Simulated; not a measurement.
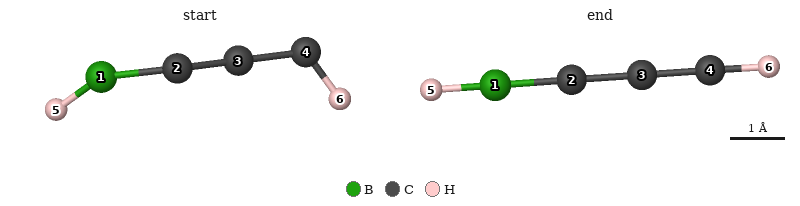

The structure of C3H2B (charge +1) before (left) and after (right) a relaxation, at one scale.

A ball-and-stick model, seen from a free direction.



Computed with RKS PBE-D4/def2-SVP. (force threshold 0.03 eV/Å; at most 250 steps)

What changed between the two?

Answer. The atom that moves furthest after the best rigid fit is H6 (0.84 Å). Largest moves by element: H 0.84 Å, C 0.69 Å, B 0.20 Å. Some distances before and after: B1–C2 1.501 → 1.422 Å, C3–C4 1.331 → 1.268 Å, C2–C3 1.257 → 1.308 Å, B1–H5 1.150 → 1.191 Å. Among the angles between lasting bonds that change: C3–C4–H6 120.5° → 179.6°, B1–C2–C3 136.0° → 179.8°, C2–B1–H5 152.0° → 180.0°. Over 7 geometry steps the energy falls by 26.3 kcal/mol. Largest force component: 4.8 eV/Å at the start, 0.023 eV/Å at the end. Cost: 31 s on 2 threads of Arm Neoverse V1, with other jobs on the host.
